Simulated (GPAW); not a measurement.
# Eigenchannels: Ga chain with an Au atom on top of one atom

The transmission of a Ga chain with an Au atom on top of one atom is taken apart here into eigenchannels, independent ways through the junction (PBE in GPAW, DZP basis). They are numbered by size at each energy, so that one number can stand for different waves at different energies. The atoms stand where they were built, without relaxation. Spin–orbit coupling is left out. Both spins are treated alike.

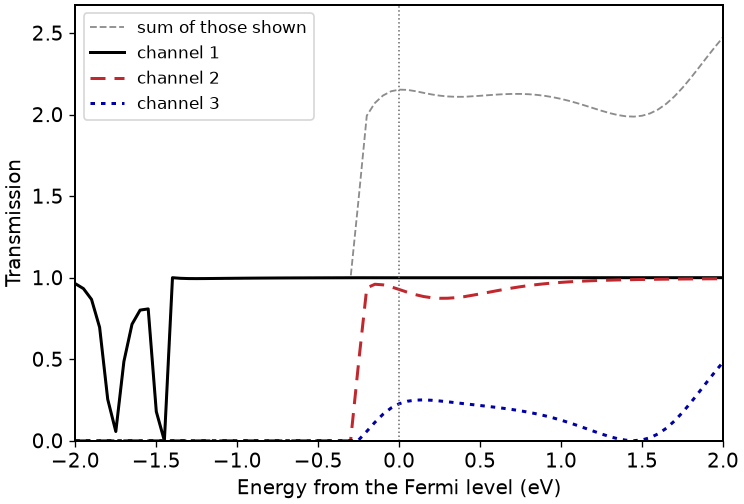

At the Fermi level channel 1, channel 2 and channel 3 pass 1.00, 0.93 and 0.23 of an electron wave for each spin. In this window channel 2 passes more than a tenth only from −0.25 eV on. The leads are straight, evenly spaced chains, which a free chain of such atoms needn't be.

Unless a measurement is named, the values are calculated.

Run time: 46 s on 1 thread of Arm Neoverse V1, shared host (GPAW, transmission, PBE, LCAO, Ga11Au, 12 atoms, k-mesh 1×1×3, basis dzp, transverse mesh 1×1).
